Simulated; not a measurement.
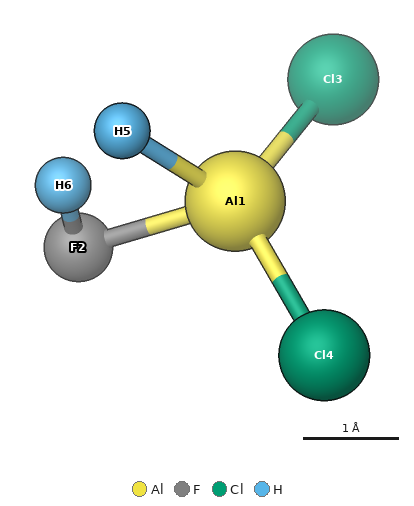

The starting structure (ball-and-stick view, seen at a tilt; atoms are numbered from 1 in the order of the input). Sticks mark near contacts.

**AlH2Cl2F: molecular dynamics (part 1 of 3)**

System: AlH2Cl2F.
Method: RKS BHLYP/def2-SVP.

It belongs to a series of runs on one base structure; here: dynamics from the highest image of the converged band. Figures and captions count atoms from 1; the log counts them from 0 in places.

The program's output
```
Engine: dft, aarch64-unknown-linux-gnu
Functional definition: BHLYP
  parameter a = 0.5
  exchange = (1 - a)*b88_x + a*exact_x
  correlation = lyp_c
763 factors; integrals over basis functions are off by at most 3.7e-4 eV
mean field evaluation 1: about -34381.1218 eV, gradient 2.6e1 eV
mean field evaluation 2: about -34381.1791 eV, gradient 2.8e1 eV
mean field evaluation 4: about -34382.4745 eV, gradient 8.0e-1 eV
mean field evaluation 8: about -34382.4951 eV, gradient 3.1e-3 eV
mean field -34382.49514861 eV, -1263.5333914192 hartree, gradient 2.5e-5 eV, S^2 0.000000; 0 other end points of the search recorded, 0 dependent functions left out
the calculation of the forces begins
reference -34382.49530385 eV, -1263.5333971241 hartree; 29, 29 occupied and 49, 49 virtual orbitals, 763 factors
md step     0: t =     0.00 fs  T =   300.0 K  F+E_penalty+E_count = -34382.49514861 eV  E_kin = 0.155112 eV  conserved = -34382.34003661 eV  (23 SCF iters)
these checks for a lower state are left out or cut short: starts, cluster_reference, orbital_swaps, neighbouring_geometries, increment
763 factors; integrals over basis functions are off by at most 3.7e-4 eV
mean field evaluation 16: about -34382.4941 eV, gradient 1.4e-1 eV
mean field -34382.49415104 eV, -1263.5333547590 hartree, gradient 2.2e-5 eV, S^2 0.000000; 0 other end points of the search recorded, 0 dependent functions left out
the calculation of the forces begins
reference -34382.49430626 eV, -1263.5333604632 hartree; 29, 29 occupied and 49, 49 virtual orbitals, 763 factors
md step     1: t =     0.50 fs  T =   298.1 K  F+E_penalty+E_count = -34382.49415104 eV  E_kin = 0.154151 eV  conserved = -34382.34000011 eV  (30 SCF iters)
[... from here on the SCF iterations and repeated set-up lines of each step are left out, up to the last step ...]
md step     2: t =     1.00 fs  T =   294.7 K  F+E_penalty+E_count = -34382.49231815 eV  E_kin = 0.152366 eV  conserved = -34382.33995201 eV  (31 SCF iters)
md step     3: t =     1.50 fs  T =   291.0 K  F+E_penalty+E_count = -34382.49033547 eV  E_kin = 0.150442 eV  conserved = -34382.33989392 eV  (31 SCF iters)
md step     4: t =     2.00 fs  T =   288.6 K  F+E_penalty+E_count = -34382.48906510 eV  E_kin = 0.149237 eV  conserved = -34382.33982842 eV  (29 SCF iters)
md step     5: t =     2.50 fs  T =   289.6 K  F+E_penalty+E_count = -34382.48950483 eV  E_kin = 0.149746 eV  conserved = -34382.33975915 eV  (29 SCF iters)
md step     6: t =     3.00 fs  T =   296.0 K  F+E_penalty+E_count = -34382.49273424 eV  E_kin = 0.153045 eV  conserved = -34382.33968930 eV  (29 SCF iters)
md step     7: t =     3.50 fs  T =   309.9 K  F+E_penalty+E_count = -34382.49985471 eV  E_kin = 0.160230 eV  conserved = -34382.33962435 eV  (31 SCF iters)
md step     8: t =     4.00 fs  T =   333.3 K  F+E_penalty+E_count = -34382.51191623 eV  E_kin = 0.172346 eV  conserved = -34382.33957028 eV  (31 SCF iters)
md step     9: t =     4.50 fs  T =   368.1 K  F+E_penalty+E_count = -34382.52983448 eV  E_kin = 0.190299 eV  conserved = -34382.33953554 eV  (30 SCF iters)
md step    10: t =     5.00 fs  T =   415.3 K  F+E_penalty+E_count = -34382.55427878 eV  E_kin = 0.214746 eV  conserved = -34382.33953253 eV  (31 SCF iters)
md step    11: t =     5.50 fs  T =   475.6 K  F+E_penalty+E_count = -34382.58550719 eV  E_kin = 0.245927 eV  conserved = -34382.33957985 eV  (31 SCF iters)
md step    12: t =     6.00 fs  T =   548.2 K  F+E_penalty+E_count = -34382.62312584 eV  E_kin = 0.283425 eV  conserved = -34382.33970129 eV  (31 SCF iters)
md step    13: t =     6.50 fs  T =   630.3 K  F+E_penalty+E_count = -34382.66579443 eV  E_kin = 0.325879 eV  conserved = -34382.33991543 eV  (31 SCF iters)
md step    14: t =     7.00 fs  T =   717.2 K  F+E_penalty+E_count = -34382.71103193 eV  E_kin = 0.370820 eV  conserved = -34382.34021168 eV  (31 SCF iters)
md step    15: t =     7.50 fs  T =   802.6 K  F+E_penalty+E_count = -34382.75549063 eV  E_kin = 0.414982 eV  conserved = -34382.34050842 eV  (26 SCF iters)
md step    16: t =     8.00 fs  T =   881.2 K  F+E_penalty+E_count = -34382.79624786 eV  E_kin = 0.455616 eV  conserved = -34382.34063179 eV  (31 SCF iters)
md step    17: t =     8.50 fs  T =   953.3 K  F+E_penalty+E_count = -34382.83328378 eV  E_kin = 0.492887 eV  conserved = -34382.34039636 eV  (31 SCF iters)
md step    18: t =     9.00 fs  T =  1028.8 K  F+E_penalty+E_count = -34382.87178976 eV  E_kin = 0.531952 eV  conserved = -34382.33983818 eV  (31 SCF iters)
md step    19: t =     9.50 fs  T =  1124.9 K  F+E_penalty+E_count = -34382.92102945 eV  E_kin = 0.581642 eV  conserved = -34382.33938758 eV  (29 SCF iters)
md step    20: t =    10.00 fs  T =  1253.8 K  F+E_penalty+E_count = -34382.98780645 eV  E_kin = 0.648242 eV  conserved = -34382.33956466 eV  (30 SCF iters)
md step    21: t =    10.50 fs  T =  1409.6 K  F+E_penalty+E_count = -34383.06918320 eV  E_kin = 0.728818 eV  conserved = -34382.34036558 eV  (30 SCF iters)
md step    22: t =    11.00 fs  T =  1569.6 K  F+E_penalty+E_count = -34383.15277254 eV  E_kin = 0.811562 eV  conserved = -34382.34121065 eV  (30 SCF iters)
md step    23: t =    11.50 fs  T =  1709.0 K  F+E_penalty+E_count = -34383.22518936 eV  E_kin = 0.883627 eV  conserved = -34382.34156192 eV  (30 SCF iters)
md step    24: t =    12.00 fs  T =  1815.8 K  F+E_penalty+E_count = -34383.28019279 eV  E_kin = 0.938855 eV  conserved = -34382.34133827 eV  (30 SCF iters)
md step    25: t =    12.50 fs  T =  1894.6 K  F+E_penalty+E_count = -34383.32037386 eV  E_kin = 0.979586 eV  conserved = -34382.34078786 eV  (29 SCF iters)
md step    26: t =    13.00 fs  T =  1960.1 K  F+E_penalty+E_count = -34383.35369070 eV  E_kin = 1.013474 eV  conserved = -34382.34021627 eV  (29 SCF iters)
md step    27: t =    13.50 fs  T =  2028.7 K  F+E_penalty+E_count = -34383.38875337 eV  E_kin = 1.048903 eV  conserved = -34382.33985067 eV  (30 SCF iters)
md step    28: t =    14.00 fs  T =  2110.7 K  F+E_penalty+E_count = -34383.43112176 eV  E_kin = 1.091296 eV  conserved = -34382.33982564 eV  (30 SCF iters)
md step    29: t =    14.50 fs  T =  2206.6 K  F+E_penalty+E_count = -34383.48108317 eV  E_kin = 1.140895 eV  conserved = -34382.34018836 eV  (30 SCF iters)
md step    30: t =    15.00 fs  T =  2305.6 K  F+E_penalty+E_count = -34383.53295275 eV  E_kin = 1.192085 eV  conserved = -34382.34086745 eV  (29 SCF iters)
md step    31: t =    15.50 fs  T =  2388.3 K  F+E_penalty+E_count = -34383.57643203 eV  E_kin = 1.234837 eV  conserved = -34382.34159470 eV  (29 SCF iters)
md step    32: t =    16.00 fs  T =  2435.3 K  F+E_penalty+E_count = -34383.60104953 eV  E_kin = 1.259166 eV  conserved = -34382.34188380 eV  (30 SCF iters)
md step    33: t =    16.50 fs  T =  2441.3 K  F+E_penalty+E_count = -34383.60356080 eV  E_kin = 1.262264 eV  conserved = -34382.34129648 eV  (24 SCF iters)
md step    34: t =    17.00 fs  T =  2424.9 K  F+E_penalty+E_count = -34383.59382324 eV  E_kin = 1.253756 eV  conserved = -34382.34006691 eV  (30 SCF iters)
md step    35: t =    17.50 fs  T =  2419.7 K  F+E_penalty+E_count = -34383.59037707 eV  E_kin = 1.251066 eV  conserved = -34382.33931088 eV  (30 SCF iters)
md step    36: t =    18.00 fs  T =  2445.3 K  F+E_penalty+E_count = -34383.60418311 eV  E_kin = 1.264319 eV  conserved = -34382.33986362 eV  (29 SCF iters)
md step    37: t =    18.50 fs  T =  2487.2 K  F+E_penalty+E_count = -34383.62709189 eV  E_kin = 1.285971 eV  conserved = -34382.34112116 eV  (29 SCF iters)
md step    38: t =    19.00 fs  T =  2511.2 K  F+E_penalty+E_count = -34383.64027030 eV  E_kin = 1.298392 eV  conserved = -34382.34187868 eV  (30 SCF iters)
md step    39: t =    19.50 fs  T =  2494.7 K  F+E_penalty+E_count = -34383.63156962 eV  E_kin = 1.289874 eV  conserved = -34382.34169586 eV  (29 SCF iters)
md step    40: t =    20.00 fs  T =  2440.7 K  F+E_penalty+E_count = -34383.60284508 eV  E_kin = 1.261916 eV  conserved = -34382.34092915 eV  (29 SCF iters)
md step    41: t =    20.50 fs  T =  2369.8 K  F+E_penalty+E_count = -34383.56537258 eV  E_kin = 1.225272 eV  conserved = -34382.34010013 eV  (30 SCF iters)
md step    42: t =    21.00 fs  T =  2306.2 K  F+E_penalty+E_count = -34383.53194982 eV  E_kin = 1.192400 eV  conserved = -34382.33954973 eV  (30 SCF iters)
md step    43: t =    21.50 fs  T =  2266.4 K  F+E_penalty+E_count = -34383.51126760 eV  E_kin = 1.171842 eV  conserved = -34382.33942537 eV  (30 SCF iters)
md step    44: t =    22.00 fs  T =  2254.3 K  F+E_penalty+E_count = -34383.50529062 eV  E_kin = 1.165541 eV  conserved = -34382.33974926 eV  (29 SCF iters)
md step    45: t =    22.50 fs  T =  2259.9 K  F+E_penalty+E_count = -34383.50886557 eV  E_kin = 1.168439 eV  conserved = -34382.34042668 eV  (29 SCF iters)
md step    46: t =    23.00 fs  T =  2263.4 K  F+E_penalty+E_count = -34383.51144998 eV  E_kin = 1.170269 eV  conserved = -34382.34118134 eV  (28 SCF iters)
md step    47: t =    23.50 fs  T =  2244.1 K  F+E_penalty+E_count = -34383.50178216 eV  E_kin = 1.160267 eV  conserved = -34382.34151560 eV  (28 SCF iters)
md step    48: t =    24.00 fs  T =  2194.6 K  F+E_penalty+E_count = -34383.47561851 eV  E_kin = 1.134677 eV  conserved = -34382.34094189 eV  (27 SCF iters)
md step    49: t =    24.50 fs  T =  2133.0 K  F+E_penalty+E_count = -34383.44245986 eV  E_kin = 1.102834 eV  conserved = -34382.33962557 eV  (27 SCF iters)
md step    50: t =    25.00 fs  T =  2095.4 K  F+E_penalty+E_count = -34383.42210428 eV  E_kin = 1.083397 eV  conserved = -34382.33870718 eV  (24 SCF iters)
md step    51: t =    25.50 fs  T =  2105.7 K  F+E_penalty+E_count = -34383.42792579 eV  E_kin = 1.088755 eV  conserved = -34382.33917063 eV  (29 SCF iters)
md step    52: t =    26.00 fs  T =  2152.1 K  F+E_penalty+E_count = -34383.45322675 eV  E_kin = 1.112738 eV  conserved = -34382.34048885 eV  (28 SCF iters)
md step    53: t =    26.50 fs  T =  2199.3 K  F+E_penalty+E_count = -34383.47849398 eV  E_kin = 1.137118 eV  conserved = -34382.34137587 eV  (28 SCF iters)
md step    54: t =    27.00 fs  T =  2221.3 K  F+E_penalty+E_count = -34383.48978217 eV  E_kin = 1.148482 eV  conserved = -34382.34129977 eV  (28 SCF iters)
md step    55: t =    27.50 fs  T =  2217.9 K  F+E_penalty+E_count = -34383.48734942 eV  E_kin = 1.146743 eV  conserved = -34382.34060606 eV  (28 SCF iters)
md step    56: t =    28.00 fs  T =  2207.7 K  F+E_penalty+E_count = -34383.48133399 eV  E_kin = 1.141491 eV  conserved = -34382.33984326 eV  (28 SCF iters)
md step    57: t =    28.50 fs  T =  2212.8 K  F+E_penalty+E_count = -34383.48349742 eV  E_kin = 1.144124 eV  conserved = -34382.33937364 eV  (28 SCF iters)
md step    58: t =    29.00 fs  T =  2247.2 K  F+E_penalty+E_count = -34383.50126606 eV  E_kin = 1.161915 eV  conserved = -34382.33935100 eV  (29 SCF iters)
md step    59: t =    29.50 fs  T =  2311.6 K  F+E_penalty+E_count = -34383.53499978 eV  E_kin = 1.195206 eV  conserved = -34382.33979360 eV  (28 SCF iters)
md step    60: t =    30.00 fs  T =  2392.6 K  F+E_penalty+E_count = -34383.57765708 eV  E_kin = 1.237060 eV  conserved = -34382.34059688 eV  (28 SCF iters)
md step    61: t =    30.50 fs  T =  2466.4 K  F+E_penalty+E_count = -34383.61669751 eV  E_kin = 1.275230 eV  conserved = -34382.34146706 eV  (28 SCF iters)
md step    62: t =    31.00 fs  T =  2508.8 K  F+E_penalty+E_count = -34383.63905510 eV  E_kin = 1.297175 eV  conserved = -34382.34187999 eV  (28 SCF iters)
md step    63: t =    31.50 fs  T =  2510.3 K  F+E_penalty+E_count = -34383.63927870 eV  E_kin = 1.297945 eV  conserved = -34382.34133346 eV  (28 SCF iters)
md step    64: t =    32.00 fs  T =  2488.1 K  F+E_penalty+E_count = -34383.62644417 eV  E_kin = 1.286423 eV  conserved = -34382.34002158 eV  (28 SCF iters)
md step    65: t =    32.50 fs  T =  2477.7 K  F+E_penalty+E_count = -34383.62023349 eV  E_kin = 1.281089 eV  conserved = -34382.33914414 eV  (29 SCF iters)
md step    66: t =    33.00 fs  T =  2502.1 K  F+E_penalty+E_count = -34383.63337099 eV  E_kin = 1.293690 eV  conserved = -34382.33968091 eV  (24 SCF iters)
md step    67: t =    33.50 fs  T =  2547.2 K  F+E_penalty+E_count = -34383.65803478 eV  E_kin = 1.317008 eV  conserved = -34382.34102648 eV  (29 SCF iters)
md step    68: t =    34.00 fs  T =  2576.9 K  F+E_penalty+E_count = -34383.67420204 eV  E_kin = 1.332344 eV  conserved = -34382.34185770 eV  (26 SCF iters)
md step    69: t =    34.50 fs  T =  2566.4 K  F+E_penalty+E_count = -34383.66861761 eV  E_kin = 1.326936 eV  conserved = -34382.34168165 eV  (28 SCF iters)
md step    70: t =    35.00 fs  T =  2518.3 K  F+E_penalty+E_count = -34383.64296158 eV  E_kin = 1.302074 eV  conserved = -34382.34088795 eV  (29 SCF iters)
md step    71: t =    35.50 fs  T =  2454.0 K  F+E_penalty+E_count = -34383.60886910 eV  E_kin = 1.268826 eV  conserved = -34382.34004282 eV  (29 SCF iters)
md step    72: t =    36.00 fs  T =  2398.0 K  F+E_penalty+E_count = -34383.57936257 eV  E_kin = 1.239854 eV  conserved = -34382.33950903 eV  (25 SCF iters)
md step    73: t =    36.50 fs  T =  2366.2 K  F+E_penalty+E_count = -34383.56285387 eV  E_kin = 1.223417 eV  conserved = -34382.33943703 eV  (25 SCF iters)
md step    74: t =    37.00 fs  T =  2360.8 K  F+E_penalty+E_count = -34383.56046595 eV  E_kin = 1.220626 eV  conserved = -34382.33983951 eV  (25 SCF iters)
md step    75: t =    37.50 fs  T =  2369.7 K  F+E_penalty+E_count = -34383.56580731 eV  E_kin = 1.225209 eV  conserved = -34382.34059840 eV  (25 SCF iters)
md step    76: t =    38.00 fs  T =  2370.7 K  F+E_penalty+E_count = -34383.56711525 eV  E_kin = 1.225723 eV  conserved = -34382.34139268 eV  (29 SCF iters)
md step    77: t =    38.50 fs  T =  2342.1 K  F+E_penalty+E_count = -34383.55264580 eV  E_kin = 1.210973 eV  conserved = -34382.34167288 eV  (30 SCF iters)
md step    78: t =    39.00 fs  T =  2278.7 K  F+E_penalty+E_count = -34383.51913147 eV  E_kin = 1.178168 eV  conserved = -34382.34096384 eV  (29 SCF iters)
md step    79: t =    39.50 fs  T =  2202.2 K  F+E_penalty+E_count = -34383.47817994 eV  E_kin = 1.138603 eV  conserved = -34382.33957684 eV  (23 SCF iters)
md step    80: t =    40.00 fs  T =  2150.5 K  F+E_penalty+E_count = -34383.45066166 eV  E_kin = 1.111874 eV  conserved = -34382.33878774 eV  (25 SCF iters)
md step    81: t =    40.50 fs  T =  2144.2 K  F+E_penalty+E_count = -34383.44809131 eV  E_kin = 1.108628 eV  conserved = -34382.33946292 eV  (23 SCF iters)
md step    82: t =    41.00 fs  T =  2165.9 K  F+E_penalty+E_count = -34383.46066835 eV  E_kin = 1.119845 eV  conserved = -34382.34082341 eV  (28 SCF iters)
md step    83: t =    41.50 fs  T =  2178.7 K  F+E_penalty+E_count = -34383.46804544 eV  E_kin = 1.126487 eV  conserved = -34382.34155839 eV  (28 SCF iters)
md step    84: t =    42.00 fs  T =  2160.4 K  F+E_penalty+E_count = -34383.45828888 eV  E_kin = 1.116996 eV  conserved = -34382.34129265 eV  (27 SCF iters)
md step    85: t =    42.50 fs  T =  2115.8 K  F+E_penalty+E_count = -34383.43442989 eV  E_kin = 1.093952 eV  conserved = -34382.34047784 eV  (27 SCF iters)
md step    86: t =    43.00 fs  T =  2067.2 K  F+E_penalty+E_count = -34383.40848518 eV  E_kin = 1.068811 eV  conserved = -34382.33967418 eV  (27 SCF iters)
md step    87: t =    43.50 fs  T =  2037.9 K  F+E_penalty+E_count = -34383.39288162 eV  E_kin = 1.053662 eV  conserved = -34382.33921940 eV  (21 SCF iters)
md step    88: t =    44.00 fs  T =  2041.6 K  F+E_penalty+E_count = -34383.39481217 eV  E_kin = 1.055568 eV  conserved = -34382.33924379 eV  (24 SCF iters)
md step    89: t =    44.50 fs  T =  2077.5 K  F+E_penalty+E_count = -34383.41388978 eV  E_kin = 1.074146 eV  conserved = -34382.33974335 eV  (22 SCF iters)
md step    90: t =    45.00 fs  T =  2130.7 K  F+E_penalty+E_count = -34383.44222555 eV  E_kin = 1.101650 eV  conserved = -34382.34057569 eV  (27 SCF iters)
md step    91: t =    45.50 fs  T =  2177.0 K  F+E_penalty+E_count = -34383.46698303 eV  E_kin = 1.125599 eV  conserved = -34382.34138426 eV  (27 SCF iters)
md step    92: t =    46.00 fs  T =  2194.6 K  F+E_penalty+E_count = -34383.47630661 eV  E_kin = 1.134710 eV  conserved = -34382.34159625 eV  (27 SCF iters)
md step    93: t =    46.50 fs  T =  2180.2 K  F+E_penalty+E_count = -34383.46802668 eV  E_kin = 1.127235 eV  conserved = -34382.34079217 eV  (28 SCF iters)
md step    94: t =    47.00 fs  T =  2157.8 K  F+E_penalty+E_count = -34383.45509158 eV  E_kin = 1.115660 eV  conserved = -34382.33943154 eV  (29 SCF iters)
md step    95: t =    47.50 fs  T =  2164.1 K  F+E_penalty+E_count = -34383.45780480 eV  E_kin = 1.118946 eV  conserved = -34382.33885927 eV  (29 SCF iters)
```

Timing: the BHLYP/def2-SVP dynamics run behind this (6 atoms in its input) needed 9.1 min of wall time on one thread of Arm Neoverse V1, with a peak memory of 0.16 GiB. Command: `dft run input.yaml --threads 1 --pin off --max-ram 2048MiB --backend cpu --events-out ev --progress --plain --runs-dir out`. The host was shared with other jobs. The program was a development build.
